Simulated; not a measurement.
## 2H-VSe2 monolayer in a perpendicular field

Aim: how the 2H-VSe2 monolayer screens a field along its normal, and what the field does to its bands. A positive field points along +c.

Method: plane-wave DFT, PBE-D3(BJ), built-in PAW.

**1. The structure**

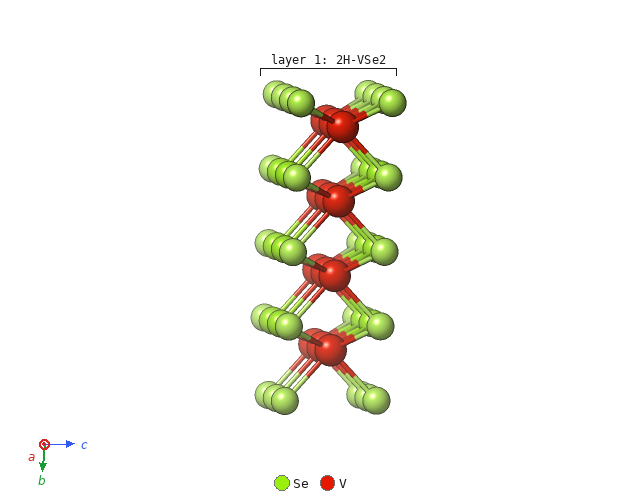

The cell as given, from the side, with the c axis across the page (selenium green, vanadium red). 2×3×1 cells are drawn. Some periodic images of atoms are drawn too.

The cell holds 3 atoms: 2 Se and 1 V. Its edges and angles: a = 3.330 Å, b = 3.330 Å, c = 37.992 Å, α = 90.0°, β = 90.0°, γ = 120.0°. Vacuum lies along c.

**2. Relaxing the slab**

The starting cell is a guess, so the in-plane lattice and the atoms are relaxed first, with the slab cut off from its images along the normal.

input.yaml reads:

```yaml
crystal:
  lattice:
    - [3.33, 0.0, 0.0]
    - [-1.665, 2.8838645946, 0.0]
    - [0.0, 0.0, 37.9917668892]
  atoms:
    - { symbol: Se, position: [0.3333333333, 0.6666666667, 0.4540457423] }
    - { symbol: V, position: [0.0, 0.0, 0.5], spin: 1.0 }
    - { symbol: Se, position: [0.3333333333, 0.6666666667, 0.5459542577] }
  periodic: [true, true, false]
magnetization:
  spin_polarized: true
kpoints:
  mp_grid: { grid: [12, 12, 1] }
hamiltonian:
  xc: pbe
  dispersion: d3bj
scf:
  occupations: { method: fermi_dirac, width: 0.05 }
  convergence: { dr2_threshold: 1.0e-09 }
relax:
  f_tol: 0.004
  max_steps: 90
  cell: {}
output:
  write_potential: true
  write_density: true
  volumetric_format: npy
```

Command:

```bash
$ dft run input.yaml --threads 4 --pin off --max-ram 6144MiB --backend cpu --events-out ev --progress --plain --runs-dir out
```

Numbers of over 12 decimals in the logs are rounded to 6 here.

The log of the run:

```text
Warning: relax.cell: scf.convergence.dr2_threshold = 1e-9 eV is looser than the 1.64810014217e-10 eV advised for a relaxation that steers and ends on the stress (1e-10 eV for each atom of the cell: 3, times the square of relax.cell.stress_2d_tol = 0.05 N/m over 13.5 Å (the atoms' height at the walk's start and 5 Å past either face), 3.706e-2 GPa, over a crystal's default 0.05). What an SCF threshold leaves in a stress goes as its square root, and in the free energy as the threshold itself, and one threshold admits the most on a small cell: [figures from the program's tests cut] Set scf.convergence.dr2_threshold to 1.64810014217e-10 eV or tighter. [rest of the remark cut]
Engine: dft, x86_64-unknown-linux-gnu
Pseudopotentials: kind: paw
Pseudopotential: Se, paw, valence charge 16, recommended cutoff 420 eV (normal), Se.paw
Pseudopotential: V, paw, valence charge 13, recommended cutoff 420 eV (normal), V.paw
Functional definition: PBE
  parameter kappa = 0.804
  parameter beta = 0.066725
  exchange = pbe_x(kappa = kappa, mu = beta*pi^2/3)
  correlation = pbe_c(beta = beta)
Crystal: 3 atoms, lattice volume = 364.845 Å³
Basis set: ecut = 420 eV, 7267 PW (Γ), exchange–correlation on 48×48×512 points (8 copies of the dense FFT grid, shifted against one another)
Bands: 28, of which v1, the nominal top of the filled ones, is band 23 counted from 1 (22 counted from 0)
Symmetry: 12 space group operations
Space group: P-6m2 (ITA 187), of the structure as read, at distance tolerance 7.1e-5 Å
Magnetic group: BNS 187.209 (UNI 1439), of the structure as read, at distance tolerance 7.1e-5 Å
k-points: 19 of 144 (time reversal used)
Non-local potential: Se, projectors of the file, l = 0: 2, l = 1: 2, l = 2: 3, l = 3: 1
Non-local potential: V, projectors of the file, l = 0: 3, l = 1: 2, l = 2: 3, l = 3: 1
PAW form: soft (Blöchl's): semilocal exchange-correlation on the pseudo side does not see the compensation charge
PAW one-centre angular grid: Se, 590 points (default); XC on 64 Gauss nodes
PAW one-centre angular grid: V, 590 points (default); XC on 64 Gauss nodes
Initial density: superposition of atomic densities (neutral atoms: chi_scale 0, normalization atom)
Starting moments: Σ|m| = 1 μB on 1 of 3 sites
Initial wavefunctions: pseudopotential atomic-orbital guess
Functional: x = pbe(κ = 0.804, μ = 0.219515), c = pbe(β = 0.066725)
SCF iter   1: F=—  HF=-13853.894506 eV  |F-HF|=—  |Δ(HF+E_count)|=         —  Δρ=1.03e-2 (↑1.03e-2 ↓8.71e-3)  dr2=1.53e0  dr2_m=2.47e-2  M=0.846 μB ∫|m|=1.063 μB  β_m=0.30  ethr=3.10e-3  ⟨swp⟩=14.3  Hψ=6573  notcnv=0
Mixer restart at iter 1: flushing history
preconditioner: auto → LDOS  [metal: Δε(μ)=0.109 eV  Ē_g=7.591 eV  σ=0.050 eV  W_gap=0.42  n_scr=22 (ndim 8)  ℏωp=8.0 eV  f_vac=0.801  D(μ)=1.09/eV (n_scr^D=8)]
spin=Collinear: LDOS preconditioning applied to the charge; magnetization (m = ρ↑ − ρ↓) channel mixes plain (no charge-response kernel on spin).
SCF iter   2: F=—  HF=-13853.388091 eV  |F-HF|=—  |Δ(HF+E_count)|=   5.06e-1  Δρ=5.24e-3 (↑4.84e-3 ↓5.24e-3)  dr2=3.23e-1  dr2_m=1.06e-2  M=0.875 μB ∫|m|=1.109 μB  β_m=0.39  ethr=3.10e-3  ⟨swp⟩=3.1  Hψ=2051  notcnv=0  defer=23
SCF iter   3: F=—  HF=-13853.318043 eV  |F-HF|=—  |Δ(HF+E_count)|=   7.00e-2  Δρ=2.55e-3 (↑1.63e-3 ↓2.55e-3)  dr2=3.08e-2  dr2_m=4.30e-3  M=0.913 μB ∫|m|=1.165 μB  β_m=0.55  ethr=7.19e-4  ⟨swp⟩=3.1  Hψ=1697  notcnv=0  defer=23
SCF iter   4: F=—  HF=-13853.362377 eV  |F-HF|=—  |Δ(HF+E_count)|=         —  Δρ=1.96e-3 (↑1.63e-3 ↓1.96e-3)  dr2=3.76e-3  dr2_m=1.02e-2  M=0.981 μB ∫|m|=1.343 μB  β_m=0.55  ethr=6.85e-5  ⟨swp⟩=3.2  Hψ=2106  notcnv=0  defer=23
SCF iter   5: F=—  HF=-13853.367170 eV  |F-HF|=—  |Δ(HF+E_count)|=         —  Δρ=1.38e-3 (↑1.38e-3 ↓1.19e-3)  dr2=4.89e-4  dr2_m=5.42e-3  M=0.988 μB ∫|m|=1.411 μB  β_m=0.55  ethr=8.36e-6  ⟨swp⟩=3.0  Hψ=1943  notcnv=0  defer=22
SCF iter   6: F=—  HF=-13853.367333 eV  |F-HF|=—  |Δ(HF+E_count)|=   1.63e-4  Δρ=7.25e-4 (↑7.13e-4 ↓7.25e-4)  dr2=2.01e-4  dr2_m=1.70e-3  M=0.990 μB ∫|m|=1.433 μB  β_m=0.78  ethr=1.09e-6  ⟨swp⟩=3.0  Hψ=1910  notcnv=0  defer=22
SCF iter   7: F=—  HF=-13853.367487 eV  |F-HF|=—  |Δ(HF+E_count)|=   1.54e-4  Δρ=1.22e-4 (↑1.22e-4 ↓4.29e-5)  dr2=6.44e-5  dr2_m=1.81e-5  M=0.993 μB ∫|m|=1.469 μB  β_m=0.70  ethr=4.47e-7  ⟨swp⟩=3.2  Hψ=2188  notcnv=0  defer=22
SCF iter   8: F=—  HF=-13853.367482 eV  |F-HF|=—  |Δ(HF+E_count)|=   4.71e-6  Δρ=2.31e-5 (↑1.92e-5 ↓2.31e-5)  dr2=8.20e-7  dr2_m=1.12e-6  M=0.993 μB ∫|m|=1.470 μB  β_m=0.85  ethr=1.43e-7  ⟨swp⟩=2.8  Hψ=1836  notcnv=0  defer=22
SCF iter   9: F=—  HF=-13853.367489 eV  |F-HF|=—  |Δ(HF+E_count)|=   7.20e-6  Δρ=8.37e-6 (↑8.37e-6 ↓4.79e-6)  dr2=2.29e-7  dr2_m=1.13e-7  M=0.993 μB ∫|m|=1.472 μB  β_m=0.80  ethr=1.82e-9  ⟨swp⟩=3.9  Hψ=2448  notcnv=0  defer=22
SCF iter  10: F=—  HF=-13853.367489 eV  |F-HF|=—  |Δ(HF+E_count)|=   3.74e-8  Δρ=8.96e-7 (↑8.96e-7 ↓7.59e-7)  dr2=7.20e-10  dr2_m=1.99e-9  M=0.993 μB ∫|m|=1.473 μB  β_m=0.87  ethr=5.09e-10  ⟨swp⟩=2.9  Hψ=1783  notcnv=0  defer=22
SCF iter  11: F=—  HF=-13853.367490 eV  |F-HF|=—  |Δ(HF+E_count)|=   1.67e-7  Δρ=2.00e-7 (↑2.00e-7 ↓1.25e-7)  dr2=9.99e-11  dr2_m=6.31e-11  M=0.993 μB ∫|m|=1.473 μB  β_m=0.87  ethr=1.60e-12  ⟨swp⟩=4.1  Hψ=2562  notcnv=0  defer=22
SCF iter  12: F=-13853.367490 eV  HF=-13853.367490 eV  |F-HF|=7.64e-10  |Δ(HF+E_count)|=   3.92e-9  Δρ=1.03e-7 (↑1.03e-7 ↓8.20e-8)  dr2=2.02e-10  dr2_m=7.24e-12  M=0.993 μB ∫|m|=1.473 μB  ethr=1.00e-12  ⟨swp⟩=7.7  Hψ=7010  notcnv=0
SCF 1 converged in 12 iterations: F = -13853.367490 eV  dr2 = 2.02e-10
  greatest PAW one-centre occupation: 1.000 electrons in one spin orbital (limit 2), on the Se atom at site 0 (counted from 0), in its partial waves of l = 2
relax step   1: F+E_penalty+E_count = -13853.36748960 eV  Δ(F+E_penalty+E_count) = +0.000e0 eV  max|allowed force component| = 1.764e0 eV/Å  Δτ_max = 0.0000 Å  P = -3.513 N/m  Ω = 364.845 Å³  fix = [c, alpha, beta]  reactions: c -0.000 N/m  (12 SCF iters, accepted)
Crystal: 3 atoms, lattice volume = 364.156 Å³
Basis set: ecut = 420 eV, 7243 PW (Γ), exchange–correlation on 48×48×512 points (8 copies of the dense FFT grid, shifted against one another)
Initial density: handed on by an earlier stage of this run
Starting moments: Σ|m| = 1 μB on 1 of 3 sites; this step starts from the density that it was given
Initial wavefunctions: those handed on with the density
iter 1 solved again at ethr=1.52e-4 eV; its pass at ethr=3.10e-3 eV (dr2=6.84e-2 eV) is discarded
[...]
SCF iter   9: F=—  HF=-13853.662819 eV  |F-HF|=—  |Δ(HF+E_count)|=   1.65e-7  Δρ=2.15e-7 (↑1.91e-7 ↓2.15e-7)  dr2=6.32e-10  dr2_m=1.65e-11  M=0.982 μB ∫|m|=1.269 μB  β_m=0.89  ethr=4.04e-12  ⟨swp⟩=3.9  Hψ=2530  notcnv=0
SCF iter  10: F=-13853.662819 eV  HF=-13853.662819 eV  |F-HF|=1.78e-10  |Δ(HF+E_count)|=  3.51e-10  Δρ=8.70e-8 (↑8.70e-8 ↓3.87e-8)  dr2=1.37e-10  dr2_m=6.05e-12  M=0.982 μB ∫|m|=1.269 μB  ethr=1.41e-12  ⟨swp⟩=7.8  Hψ=6542  notcnv=0
SCF 3 converged in 10 iterations: F = -13853.662819 eV  dr2 = 1.37e-10
relax step   3: F+E_penalty+E_count = -13853.66281938 eV  Δ(F+E_penalty+E_count) = -3.162e-2 eV  max|allowed force component| = 1.223e-1 eV/Å  Δτ_max = 0.0572 Å  P = -0.561 N/m  Ω = 359.505 Å³  energy of the carried Pulay correction = +1.240e-4 eV  fix = [c, alpha, beta]  reactions: c -0.000 N/m  (10 SCF iters, accepted)
[...]
relax step   4: F+E_penalty+E_count = -13853.66460022 eV  Δ(F+E_penalty+E_count) = -1.781e-3 eV  max|allowed force component| = 1.406e-2 eV/Å  Δτ_max = 0.0056 Å  P = -0.138 N/m  Ω = 357.808 Å³  energy of the carried Pulay correction = +1.638e-4 eV  fix = [c, alpha, beta]  reactions: c -0.000 N/m  (11 SCF iters, accepted)
[...]
relax step   5: F+E_penalty+E_count = -13853.66470266 eV  Δ(F+E_penalty+E_count) = -1.024e-4 eV  max|allowed force component| = 1.456e-3 eV/Å  Δτ_max = 0.0002 Å  P = -0.003 N/m  Ω = 357.091 Å³  energy of the carried Pulay correction = +1.806e-4 eV  fix = [c, alpha, beta]  reactions: c -0.000 N/m  (8 SCF iters, accepted)
Initial wavefunctions: pseudopotential atomic-orbital guess (no wavefunctions were taken with the density)
iter 1 solved again at ethr=2.35e-7 eV; its pass at ethr=3.10e-3 eV (dr2=1.06e-4 eV) is discarded
SCF iter   1: F=—  HF=-13853.664498 eV  |F-HF|=—  |Δ(HF+E_count)|=         —  Δρ=5.28e-6 (↑4.94e-6 ↓5.28e-6)  dr2=1.58e-7  dr2_m=3.33e-9  M=0.978 μB ∫|m|=1.246 μB  β_m=0.65  ethr=2.35e-7  ⟨swp⟩=6.1  Hψ=10956  notcnv=0
preconditioner: auto → Resta (q_TF=auto, 1.932 Å⁻¹)  ε∞=2.1  [insulator: Δε(μ)=0.117 eV  Ē_g=7.697 eV  σ=0.050 eV  W_gap=0.50  n_scr=22 (ndim 8)  ℏωp=8.1 eV  f_vac=0.812  D(μ)=0.39/eV (n_scr^D=4)  ε∞_Penn≈2.1  vacuum switching on, ρ_ref=4.3e-3 e/Å³]
spin=Collinear: Resta preconditioning applied to the charge; magnetization (m = ρ↑ − ρ↓) channel mixes plain (no charge-response kernel on spin).
SCF iter   2: F=—  HF=-13853.664497 eV  |F-HF|=—  |Δ(HF+E_count)|=   3.79e-7  Δρ=2.09e-6 (↑1.85e-6 ↓2.09e-6)  dr2=2.82e-8  dr2_m=2.60e-10  M=0.978 μB ∫|m|=1.246 μB  β_m=0.48  ethr=3.52e-10  ⟨swp⟩=4.0  Hψ=2681  notcnv=0
SCF iter   3: F=—  HF=-13853.664498 eV  |F-HF|=—  |Δ(HF+E_count)|=   3.13e-8  Δρ=1.16e-6 (↑1.05e-6 ↓1.16e-6)  dr2=3.79e-9  dr2_m=9.67e-11  M=0.978 μB ∫|m|=1.246 μB  β_m=0.61  ethr=6.26e-11  ⟨swp⟩=3.9  Hψ=2396  notcnv=0
SCF iter   4: F=—  HF=-13853.664498 eV  |F-HF|=—  |Δ(HF+E_count)|=   3.13e-8  Δρ=4.66e-7 (↑4.66e-7 ↓3.50e-7)  dr2=4.13e-9  dr2_m=2.53e-11  M=0.978 μB ∫|m|=1.246 μB  β_m=0.81  ethr=8.41e-12  ⟨swp⟩=3.0  Hψ=2243  notcnv=0
SCF iter   5: F=—  HF=-13853.664498 eV  |F-HF|=—  |Δ(HF+E_count)|=   1.49e-8  Δρ=7.11e-7 (↑7.11e-7 ↓3.66e-7)  dr2=4.06e-9  dr2_m=1.12e-10  M=0.978 μB ∫|m|=1.246 μB  β_m=0.62  ethr=8.41e-12  ⟨swp⟩=3.7  Hψ=2393  notcnv=0
SCF iter   6: F=—  HF=-13853.664498 eV  |F-HF|=—  |Δ(HF+E_count)|=  5.66e-10  Δρ=7.03e-8 (↑7.03e-8 ↓4.89e-8)  dr2=1.87e-11  dr2_m=2.56e-12  M=0.978 μB ∫|m|=1.246 μB  β_m=0.71  ethr=8.41e-12  ⟨swp⟩=3.0  Hψ=2187  notcnv=0
SCF iter   7: F=-13853.664498 eV  HF=-13853.664498 eV  |F-HF|=6.18e-11  |Δ(HF+E_count)|=  1.22e-10  Δρ=1.97e-8 (↑1.97e-8 ↓1.65e-8)  dr2=3.41e-12  dr2_m=4.07e-13  M=0.978 μB ∫|m|=1.246 μB  ethr=1.00e-12  ⟨swp⟩=10.7  Hψ=7150  notcnv=0
SCF 6 converged in 7 iterations: F = -13853.664498 eV  dr2 = 3.41e-12
relax step   6: F+E_penalty+E_count = -13853.66449757 eV  Δ(F+E_penalty+E_count) = +2.051e-4 eV  max|allowed force component| = 1.565e-3 eV/Å  Δτ_max = 0.0000 Å  P = -0.000 N/m  Ω = 357.091 Å³  fix = [c, alpha, beta]  reactions: c -0.000 N/m  stress off target by 3.45e-5 N/m on what of the cell is left free  SCF on the basis re-selected at this cell (its energy is not comparable with the rows above)  (7 SCF iters)
basis re-selected at this cell: Δ(F+E_penalty+E_count) = +2.051e-4 eV, ΔP = +0.003 N/m vs the last step (what re-selecting the basis moved, of the pressure what is left beyond the Pulay correction that the steps carried, after the strain that the cell walked since its last selection, with what the two solves' SCF thresholds leave and, on support functions, any second-order correction that the steps lacked; it is no m [...]
WARN: The output density's exchange-correlation potential varies sharply where the density is thin. Do not read a vacuum level from v_tot or v_xc, or from such a field of the output density. On a cell that repeats whose density bears no net charge and no dipole along the vacuum's axis use v_es (v_loc + v_h of the components); under efield.dipole_correction with no amplitude use v_es + v_field, which holds any externa [...]
SCF converged after 7 iterations
Magnetization: 0.9775 μB (22.9888 up, 22.0112 down)
Absolute magnetization: 1.2410 μB (∫|ρ↑−ρ↓|, with the PAW one-centre terms)
Spin contamination: 0.0283 ħ² per cell (⟨S²⟩ above its minimum at these occupations)
Per-site moments (μB) at R_I (Å): [(-0.045207, 1.025922), (0.878300, 1.025922), (-0.045207, 1.025922)]
Free energy (F): -13853.664498 eV
Harris-Foulkes:  -13853.664498 eV  (|F-HF|=6.18e-11)
Internal energy: -13853.660740 eV  (E = F + TS)
E sigma→0 (E₀):  -13853.662619 eV
Entropy (-TS):   -0.003758 eV (-1.253 meV/atom)
Fermi energy:    -5.416079 eV
--- Per-component energies (eV) ---
  E_band       = -1628.101249
  E_kinetic    = 574.211566
  E_local      = -158669.752665  (includes V_loc(G=0)·N_el)
  E_nonlocal   = -1236.737116
  E_hartree    = 78913.348556
  E_xc         = -339.501135
  E_vxc        = -362.525157  (∫ρ·V_xc dr)
  E_paw        = -4935.453800  (= ΣΔE_a)
  E_vpaw       = 240.006238  (= ΣTr[D̂ρ^β])
  E_aug_tail   = -0.000889  (compensation charges beyond the density's cutoff)
  E_ewald      = 71841.196300
  E_disp       = -0.971556  (pairwise vdW)
  E_smearing   = -0.003758  (= −TS)
  E_closure    = -0.000000  (closes the sum)
  Σ components = -13853.664498   (vs F -13853.664498, Δ=0.00e0)
--- Forces (eV/Å), atoms counted from 1 ---
  atom   1  Se    -0.00000000    -0.00000000    -0.00156510
  atom   2  V     -0.00000000     0.00000000     0.00000000
  atom   3  Se     0.00000000    -0.00000000     0.00156510
  max |Σ_I F_I| component: 3.24e-17 eV/Å
--- 2D stress c σ (N/m, compression-positive) ---
       -0.000035       0.000000       0.000000
        0.000000      -0.000035       0.000000
        0.000000       0.000000       0.000000
  P = ½ c Tr σ = -0.0000 N/m
--- Band table (eV; the first three rows and the last of 38) ---
  k-point 0 ↑: bands = [... 19 lower, -7.0182, -6.1440, -6.1440, -5.5631, -2.6622, -2.6622, -2.5904, -2.5904, ... 1 higher]
  k-point 1 ↑: bands = [... 19 lower, -7.0490, -6.2673, -6.1446, -5.5922, -3.0228, -3.0088, -2.7538, -2.5946, ... 1 higher]
  k-point 2 ↑: bands = [... 19 lower, -6.8836, -6.5707, -6.3017, -5.7231, -3.6826, -3.4399, -3.1519, -2.4456, ... 1 higher]
  k-point 18 ↓: bands = [... 19 lower, -8.4623, -8.4372, -6.7316, -4.5585, -3.4882, -2.9729, -2.6740, -1.7337, ... 1 higher]
  the weakly bound empty levels are not read free of the cell's end (no_gap_told)
--- Relaxed structure (5 steps of the walk, 5 accepted, 1 SCFs on fresh bases) ---
  F+E_penalty+E_count = -13853.66449757 eV   max|allowed force component| = 1.565e-3 eV/Å   (the final SCF, on the basis selected at the relaxed cell)
  cell:  # Å, volume = 357.0906 Å³
    - [3.294421, 0.0, 0.0]
    - [-1.647211, 2.853052, 0.0]
    - [0.0, 0.0, 37.9917668892]
  atoms:
    - { symbol: Se, position: [0.333333, 0.666667, 0.457821] }
    - { symbol: V, position: [0, -2.878355989888597e-17, 0.5] }
    - { symbol: Se, position: [0.333333, 0.666667, 0.542179] }
```

It took 43 s on 4 threads of Intel Xeon Platinum 8488C (Sapphire Rapids), shared host; peak memory 0.92 GiB.

The steps of the relaxation:

| step | energy less that of the first step (eV) | largest force component (eV/Å) | volume (Å³) |
| --- | --- | --- | --- |
| 1 | 0.0000 | 1.7636 | 364.85 |
| 2 | -0.2637 | 0.6392 | 364.16 |
| 3 | -0.2953 | 0.1223 | 359.51 |
| 4 | -0.2971 | 0.0141 | 357.81 |
| 5 | -0.2972 | 0.0015 | 357.09 |
| 6* | -0.2970 | 0.0016 | 357.09 |

Relaxation steps marked * repeat the geometry before them on a plane-wave basis chosen anew for their cell, so energy and pressure can jump there.

The run keeps the 12 symmetry operations that it works with, so distortions that break them were not tested.

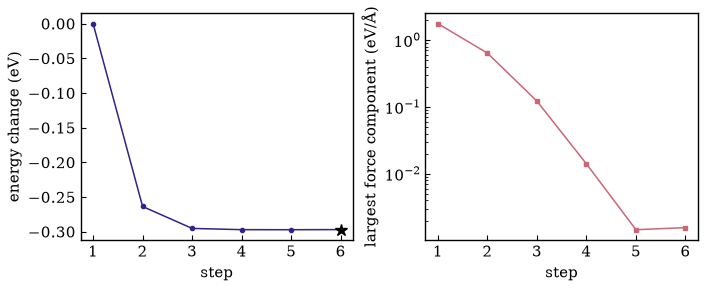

Energy and largest force along the relaxation. Stars mark steps on a basis chosen anew.

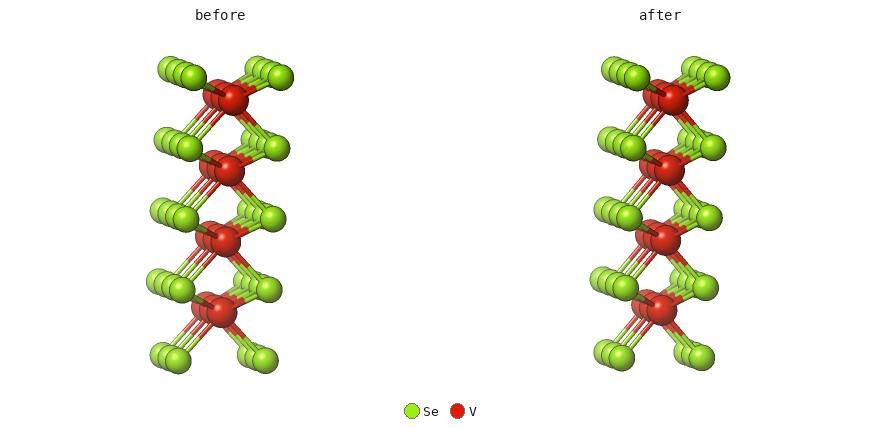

The structure before and after the relaxation, drawn at the same scale.

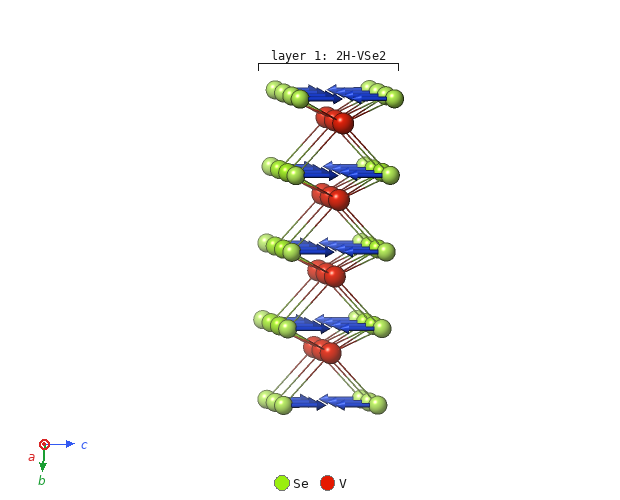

Displacements in the relaxation, exaggerated, measured against the changing cell; the longest in the cell stands for 0.14 Å. 2×3×1 cells are drawn. Some periodic images of atoms are drawn too.

| cell as run | before | after | change |
| --- | --- | --- | --- |
| a (Å) | 3.330 | 3.294 | -1.1 % |
| b (Å) | 3.330 | 3.294 | -1.1 % |

The atoms that moved most (Å, along periodic axes as changes of fractional coordinates times the final cell, across vacuum about the mean position):

| atom | dx | dy | dz | length |
| --- | --- | --- | --- | --- |
| Se1 | 0.000 | 0.000 | 0.143 | 0.143 |
| Se3 | 0.000 | 0.000 | -0.143 | 0.143 |

The relaxed structure:

```xyz
3
Lattice="3.2944 0.0000 0.0000 -1.6472 2.8531 0.0000 0.0000 0.0000 37.9918" Properties=species:S:1:pos:R:3
Se    0.0000    1.9020   17.3934
V     0.0000    0.0000   18.9959
Se    0.0000    1.9020   20.5983
```

This step gave:

```yaml
energy_at_zero_smearing: -13853.6626 eV
total_moment: 0.9775 μB
site_moments: -0.04521, 0.8783, -0.04521 μB
```

Site moment by atom:

| atom | site moment (μB) |
| --- | --- |
| Se1 | -0.045 |
| V2 | 0.878 |
| Se3 | -0.045 |

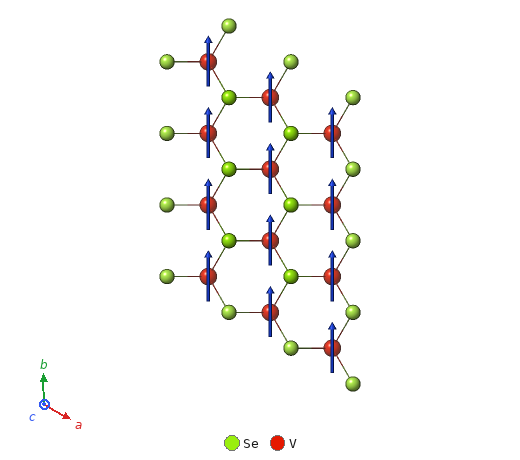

Site moment as arrows, the longest 0.878 μB. Up and down stand for the sign. Arrows give size and sign along the axis of quantisation, drawn up and down the page. 2×3×1 cells are drawn. Some periodic images of atoms are drawn too.

The lattice constant a goes from 3.330 to 3.294 Å.

(Continued in part 2 of 3.)

[Logs are printed without paths, hosts, clocks, repeated set-up lines and the standing remarks that a program may print on its own settings, such as how far it seeks lower states.]

[Hosts, paths, dates, database ids (printed as entryN), source tags and the programs' standing remarks are cut or masked in the printed files.]

[Maps of the electrostatic potential energy from the program leave out the sawtooth potential of an applied field or a dipole correction, so their vacuum need not be flat; planar profiles and work functions include it.]
